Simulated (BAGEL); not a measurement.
**A workflow on SO2 (SMILES O=S=O)**

We compute a single-point energy (HF/cc-pVDZ), then the energy (NEVPT2(2,2)/cc-pVDZ), then the energy (CASPT2(2,2)/cc-pVDZ) of SO2. 

Program for the calculation: BAGEL 1.2.2.

**1. The molecule**

SO2: 3 atoms, total charge 0, spin state singlet. SMILES: `O=S=O`. One bond was lengthened or shortened from a relaxed shape.

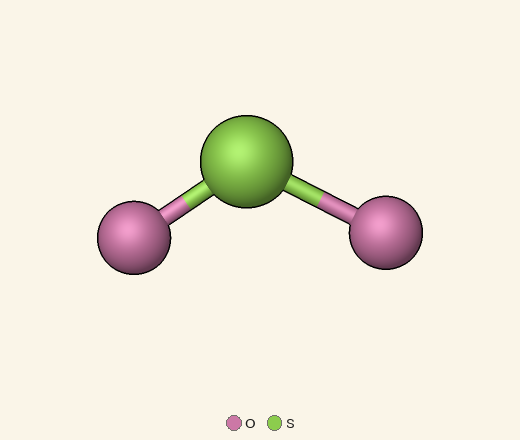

The structure, seen from a chosen angle (oxygen pink, sulfur green).

**2. The energy at HF/cc-pVDZ (density fitting with svp-jkfit) (run 1)**

job.json reads:

```json
{ "bagel": [

{
  "title": "molecule",
  "basis": "cc-pvdz.json",
  "df_basis": "svp-jkfit",
  "angstrom": false,
  "geometry": [
    { "atom": "O", "xyz": [ -1.96481061,  1.60629933, -0.89270851 ] },
    { "atom": "S", "xyz": [  0.38589530,  1.06107555,  0.32862148 ] },
    { "atom": "O", "xyz": [  1.33206795, -1.89592443,  0.51536611 ] }
  ]
},
{
  "title": "hf"
},
{
  "title": "print",
  "file": "orbitals.molden",
  "orbitals": true
}

]}
```

The basis set cc-pVDZ is read from a file made from the Basis Set Exchange's data (not shown).

Launch:

```
$ BAGEL_NUM_THREADS=1 BAGEL job.json > job.out
```

Output:

```text
* using 1 threads per process

  ===============================================================
  ===============================================================

  *** Geometry ***

  { "atom" : "O", "xyz" : [     -1.964811,      1.606299,     -0.892709 ] },
  { "atom" : "S", "xyz" : [      0.385895,      1.061076,      0.328621 ] },
  { "atom" : "O", "xyz" : [      1.332068,     -1.895924,      0.515366 ] },

  Number of auxiliary basis functions:      282

  Since a DF basis is specified, we compute 2- and 3-index integrals:
    o Being stored without compression. Storage requirement is 0.005 GB

  Number of basis functions:       46
  Number of electrons      :       32

    * METHOD: MOLECULE                             0.04

  *** RHF ***

  === Nuclear Repulsion ===
   101.2507624445

      * DIIS with orbital gradients will be used.

  === RHF iteration (cc-pvdz.json) ===
      0       -546.77705798          0.03861329           0.01
      1       -546.73895498          0.04320414           0.01
      2       -547.12316975          0.00577656           0.01
      3       -547.13075814          0.00284054           0.01
      4       -547.13341718          0.00051358           0.01
      5       -547.13362571          0.00018702           0.01
      6       -547.13366442          0.00009662           0.01
      7       -547.13367851          0.00005274           0.01
      8       -547.13368280          0.00003280           0.01
      9       -547.13368464          0.00001534           0.01
     10       -547.13368491          0.00000285           0.01
     11       -547.13368491          0.00000107           0.01
     12       -547.13368491          0.00000053           0.01
     13       -547.13368491          0.00000034           0.01
     14       -547.13368491          0.00000015           0.01
     15       -547.13368491          0.00000006           0.01
     16       -547.13368491          0.00000003           0.01
     17       -547.13368491          0.00000002           0.01
     18       -547.13368491          0.00000001           0.01
    * SCF iteration converged.

    * Permanent dipole moment:
           (   -0.285695,    -1.036020,    -0.271183) a.u.

    * METHOD: HF                                   0.15

    * METHOD: PRINT                                0.00

  ===============================================================
```

Wall time 0.38 s (1 thread of AMD EPYC 9R45 (Zen 5), shared host); peak memory 0.15 GiB.

**3. The energy at NEVPT2(2,2)/cc-pVDZ (density fitting with svp-jkfit) (run 2)**

input.json reads:

```json
{ "bagel" : [

{
  "title" : "molecule",
  "basis" : "cc-pvdz.json",
  "df_basis" : "svp-jkfit",
  "geometry" : [
    { "atom" : "O", "xyz" : [ -1.96481061,  1.60629933, -0.89270851 ] },
    { "atom" : "S", "xyz" : [  0.38589530,  1.06107555,  0.32862148 ] },
    { "atom" : "O", "xyz" : [  1.33206795, -1.89592443,  0.51536611 ] }
  ]
},
{
  "title" : "hf"
},
{
  "title" : "nevpt2",
  "nstate" : 1,
  "nact" : 2,
  "nclosed" : 15,
  "active" : [9, 18],
  "maxiter" : 200,
  "natocc" : true,
  "ncore" : 7
},
{
  "title" : "print",
  "file" : "orbitals.molden",
  "orbitals" : true
}

]}
```

The basis set cc-pVDZ is read from a file made from the Basis Set Exchange's data (not shown).

Launch:

```
$ BAGEL_NUM_THREADS=1 BAGEL input.json > input.out
```

Output:

```text
* using 1 threads per process

  ===============================================================
  ===============================================================

  *** Geometry ***

  { "atom" : "O", "xyz" : [     -1.964811,      1.606299,     -0.892709 ] },
  { "atom" : "S", "xyz" : [      0.385895,      1.061076,      0.328621 ] },
  { "atom" : "O", "xyz" : [      1.332068,     -1.895924,      0.515366 ] },

  Number of auxiliary basis functions:      282

  Since a DF basis is specified, we compute 2- and 3-index integrals:
    o Being stored without compression. Storage requirement is 0.005 GB

  Number of basis functions:       46
  Number of electrons      :       32

    * METHOD: MOLECULE                             0.04

  *** RHF ***

  === Nuclear Repulsion ===
   101.2507624445

      * DIIS with orbital gradients will be used.

  === RHF iteration (cc-pvdz.json) ===
      0       -546.77705798          0.03861329           0.01
      1       -546.73895498          0.04320414           0.01
      2       -547.12316975          0.00577656           0.01
      3       -547.13075814          0.00284054           0.01
      4       -547.13341718          0.00051358           0.01
      5       -547.13362571          0.00018702           0.01
      6       -547.13366442          0.00009662           0.01
      7       -547.13367851          0.00005274           0.01
      8       -547.13368280          0.00003280           0.01
      9       -547.13368464          0.00001534           0.01
     10       -547.13368491          0.00000285           0.01
     11       -547.13368491          0.00000107           0.01
     12       -547.13368491          0.00000053           0.01
     13       -547.13368491          0.00000034           0.01
     14       -547.13368491          0.00000015           0.01
     15       -547.13368491          0.00000006           0.01
     16       -547.13368491          0.00000003           0.01
     17       -547.13368491          0.00000002           0.01
     18       -547.13368491          0.00000001           0.01
    * SCF iteration converged.

    * Permanent dipole moment:
           (   -0.285695,    -1.036020,    -0.271183) a.u.

    * METHOD: HF                                   0.15

    * freezing 7 orbitals
  ---------------------------
      CASSCF calculation
  ---------------------------

    ==== Active orbitals : =====
         Orbital 9
         Orbital 18
    ============================

    * nstate   :      1
    * nclosed  :     15
    * nact     :      2
    * nvirt    :     29
  === CASSCF iteration (cc-pvdz.json) ===

    * Using the second-order algorithm

      0  0      -547.13487536     3.92e-04      0.00

      1  0      -547.14895709     1.80e-03      0.04

      2  0      -547.15625111     1.10e-03      0.04

      3  0      -547.15836392     5.46e-04      0.04

      4  0      -547.15870010     4.22e-04      0.04

      5  0      -547.15873354     2.90e-04      0.04

      6  0      -547.15874164     1.81e-04      0.04

      7  0      -547.15874444     1.10e-04      0.05

      8  0      -547.15874544     6.60e-05      0.04

      9  0      -547.15874579     3.95e-05      0.05

     10  0      -547.15874592     2.36e-05      0.04

     11  0      -547.15874597     1.41e-05      0.05

     12  0      -547.15874599     8.46e-06      0.04

     13  0      -547.15874599     5.06e-06      0.05

     14  0      -547.15874599     3.03e-06      0.04

     15  0      -547.15874599     1.81e-06      0.05

     16  0      -547.15874599     1.08e-06      0.04

     17  0      -547.15874599     6.47e-07      0.05

     18  0      -547.15874599     3.87e-07      0.04

     19  0      -547.15874599     2.31e-07      0.05

     20  0      -547.15874599     1.38e-07      0.04

     21  0      -547.15874599     8.27e-08      0.04

     22  0      -547.15874599     4.94e-08      0.04

     23  0      -547.15874599     2.96e-08      0.03

     24  0      -547.15874599     1.77e-08      0.03

     25  0      -547.15874599     1.06e-08      0.04

     26  0      -547.15874599     6.30e-09      0.03

    * Second-order optimization converged. *

     guess   0:   closed 1.                   open ..

  === FCI iteration ===

      0  0      -547.13324097     9.20e-02      0.00
      1  0      -547.15874475     5.12e-04      0.00
      2  0 *    -547.15874599     6.94e-16      0.00

     * ci vector, state   0, <S^2> = 0.0000
       2.     0.9905336327
       .2    -0.1372702533

  === DF-NEVPT2 calculation ===

    * 3-index integral transformation done
    * assembly done

      NEVPT2 correlation energy:   -0.5151107855      0.02

          (+0)     -0.3641853342
          (+0)'    -0.0696263295
          (+1)     -0.0279507819
          (+1)'    -0.0000000000
          (+2)     -0.0018203756
          (-1)     -0.0472844553
          (-1)'     0.0000000000
          (-2)     -0.0042435092

      NEVPT2 total energy:       -547.6738567797

    * METHOD: NEVPT2                               1.12

    * METHOD: PRINT                                0.00

  ===============================================================
```

Run time: 1.5 s. Hardware: 1 thread of AMD EPYC 9R45 (Zen 5), shared host; peak memory 0.15 GiB.

**4. A single-point energy at CASPT2(2,2)/cc-pVDZ (density fitting with svp-jkfit) (run 3)**

job.json reads:

```json
{ "bagel" : [

{
  "title" : "molecule",
  "basis" : "cc-pvdz.json",
  "df_basis" : "svp-jkfit",
  "geometry" : [
    { "atom" : "O", "xyz" : [    -1.96481061,     1.60629933,    -0.89270851 ] },
    { "atom" : "S", "xyz" : [     0.38589530,     1.06107555,     0.32862148 ] },
    { "atom" : "O", "xyz" : [     1.33206795,    -1.89592443,     0.51536611 ] }
  ]
},

{
  "title" : "hf"
},

{
  "title" : "casscf",
  "nstate" : 1,
  "nact" : 2,
  "nclosed" : 15,
  "active" : [9, 18],
  "maxiter" : 200,
  "natocc" : true
},

{
  "title" : "print",
  "file" : "orbitals.molden",
  "orbitals" : true
},

{
  "title" : "smith",
  "method" : "caspt2",
  "ms" : true,
  "xms" : true,
  "sssr" : true,
  "shift" : 0.2,
  "shift_imag" : true,
  "ncore" : 7
}

]}
```

The basis set cc-pVDZ is read from a file made from the Basis Set Exchange's data (not shown).

Launch:

```
$ BAGEL_NUM_THREADS=1 BAGEL job.json > job.out
```

Output:

```text
* using 1 threads per process

  ===============================================================
  ===============================================================

  *** Geometry ***

  { "atom" : "O", "xyz" : [     -1.964811,      1.606299,     -0.892709 ] },
  { "atom" : "S", "xyz" : [      0.385895,      1.061076,      0.328621 ] },
  { "atom" : "O", "xyz" : [      1.332068,     -1.895924,      0.515366 ] },

  Number of auxiliary basis functions:      282

  Since a DF basis is specified, we compute 2- and 3-index integrals:
    o Being stored without compression. Storage requirement is 0.005 GB

  Number of basis functions:       46
  Number of electrons      :       32

    * METHOD: MOLECULE                             0.05

  *** RHF ***

  === Nuclear Repulsion ===
   101.2507624445

      * DIIS with orbital gradients will be used.

  === RHF iteration (cc-pvdz.json) ===
      0       -546.77705798          0.03861329           0.01
      1       -546.73895498          0.04320414           0.01
      2       -547.12316975          0.00577656           0.01
      3       -547.13075814          0.00284054           0.01
      4       -547.13341718          0.00051358           0.01
      5       -547.13362571          0.00018702           0.01
      6       -547.13366442          0.00009662           0.01
      7       -547.13367851          0.00005274           0.01
      8       -547.13368280          0.00003280           0.01
      9       -547.13368464          0.00001534           0.01
     10       -547.13368491          0.00000285           0.01
     11       -547.13368491          0.00000107           0.01
     12       -547.13368491          0.00000053           0.01
     13       -547.13368491          0.00000034           0.01
     14       -547.13368491          0.00000015           0.01
     15       -547.13368491          0.00000006           0.01
     16       -547.13368491          0.00000003           0.01
     17       -547.13368491          0.00000002           0.01
     18       -547.13368491          0.00000001           0.01
    * SCF iteration converged.

    * Permanent dipole moment:
           (   -0.285695,    -1.036020,    -0.271183) a.u.

    * METHOD: HF                                   0.22

  ---------------------------
      CASSCF calculation
  ---------------------------

    ==== Active orbitals : =====
         Orbital 9
         Orbital 18
    ============================

    * nstate   :      1
    * nclosed  :     15
    * nact     :      2
    * nvirt    :     29
  === CASSCF iteration (cc-pvdz.json) ===

    * Using the second-order algorithm

      0  0      -547.13487536     3.92e-04      0.00

      1  0      -547.14895709     1.80e-03      0.04

      2  0      -547.15625111     1.10e-03      0.04

      3  0      -547.15836392     5.46e-04      0.05

      4  0      -547.15870010     4.22e-04      0.05

      5  0      -547.15873354     2.90e-04      0.05

      6  0      -547.15874164     1.81e-04      0.07

      7  0      -547.15874444     1.10e-04      0.07

      8  0      -547.15874544     6.60e-05      0.05

      9  0      -547.15874579     3.95e-05      0.06

     10  0      -547.15874592     2.36e-05      0.06

     11  0      -547.15874597     1.41e-05      0.06

     12  0      -547.15874599     8.46e-06      0.05

     13  0      -547.15874599     5.06e-06      0.05

     14  0      -547.15874599     3.03e-06      0.05

     15  0      -547.15874599     1.81e-06      0.05

     16  0      -547.15874599     1.08e-06      0.04

     17  0      -547.15874599     6.47e-07      0.05

     18  0      -547.15874599     3.87e-07      0.04

     19  0      -547.15874599     2.31e-07      0.05

     20  0      -547.15874599     1.38e-07      0.04

     21  0      -547.15874599     8.27e-08      0.04

     22  0      -547.15874599     4.94e-08      0.04

     23  0      -547.15874599     2.96e-08      0.04

     24  0      -547.15874599     1.77e-08      0.04

     25  0      -547.15874599     1.06e-08      0.04

     26  0      -547.15874599     6.30e-09      0.03

    * Second-order optimization converged. *

     guess   0:   closed 1.                   open ..

  === FCI iteration ===

      0  0      -547.13324097     9.20e-02      0.00
      1  0      -547.15874475     5.12e-04      0.00
      2  0 *    -547.15874599     6.94e-16      0.00

     * ci vector, state   0, <S^2> = 0.0000
       2.     0.9905336327
       .2    -0.1372702533

    * METHOD: CASSCF                               1.25

    * METHOD: PRINT                                0.00

  === SMITH program ===

    * freezing 7 orbitals

    * Approximate memory requirement for SMITH calulation per MPI process:
      o Storage requirement for T-amplitude, lambda, and residual is 0.00 GB
      o Storage requirement for MO integrals is 0.00 GB
    * Calculating and saving rdm4f

    * Zeroth order energy : state  0       -1.2369644727

    * CASPT2 iteration is performed using orthogonal basis

      -------------------------------------------  CASPT2 iteration  ---------------------------------------------------
       #      aibj      arbs      arbi      airj      risj      airs      arst      rist         Etot      error   time
      ------------------------------------------------------------------------------------------------------------------

       0  -0.36435  -0.00491  -0.04677  -0.02991  -0.00244  -0.06035  -0.00000  -0.00000   -0.5087195  0.0050716   0.01
       1  -0.36505  -0.00500  -0.04728  -0.03070  -0.00260  -0.06275  -0.00000  -0.00000   -0.5133793  0.0010687   0.01
       2  -0.36513  -0.00501  -0.04717  -0.03077  -0.00262  -0.06297  -0.00000  -0.00001   -0.5136856  0.0002427   0.01
       3  -0.36514  -0.00501  -0.04714  -0.03073  -0.00263  -0.06305  -0.00000  -0.00000   -0.5136966  0.0000529   0.01
       4  -0.36514  -0.00501  -0.04714  -0.03072  -0.00263  -0.06306  -0.00000  -0.00000   -0.5136972  0.0000126   0.01
       5  -0.36514  -0.00501  -0.04714  -0.03072  -0.00263  -0.06305  -0.00000  -0.00000   -0.5136972  0.0000031   0.01
       6  -0.36514  -0.00501  -0.04714  -0.03072  -0.00263  -0.06305  -0.00000  -0.00000   -0.5136972  0.0000007   0.01

      ------------------------------------------------------------------------------------------------------------------

    * CASPT2 energy : state  0     -547.6759628896
        w/o shift correction       -547.6724431807
        reference weight              0.8435105839

    * METHOD: SMITH                                0.09

  ===============================================================
```

Run time: 1.8 s. Hardware: 1 thread of AMD EPYC 9R45 (Zen 5), shared host; peak memory 0.15 GiB.

**5. Outcome**

```
                                quantity          value
         run 1, HF/cc-pVDZ: total energy  -547.13368 Eh
        run 1, HF/cc-pVDZ: dipole moment         2.82 D
          run 1, HF/cc-pVDZ: HOMO energy      -12.81 eV
          run 1, HF/cc-pVDZ: LUMO energy       -0.46 eV
        run 1, HF/cc-pVDZ: HOMO–LUMO gap       12.35 eV
run 2, NEVPT2(2,2)/cc-pVDZ: total energy  -547.67386 Eh
run 3, CASPT2(2,2)/cc-pVDZ: total energy  -547.67596 Eh
```
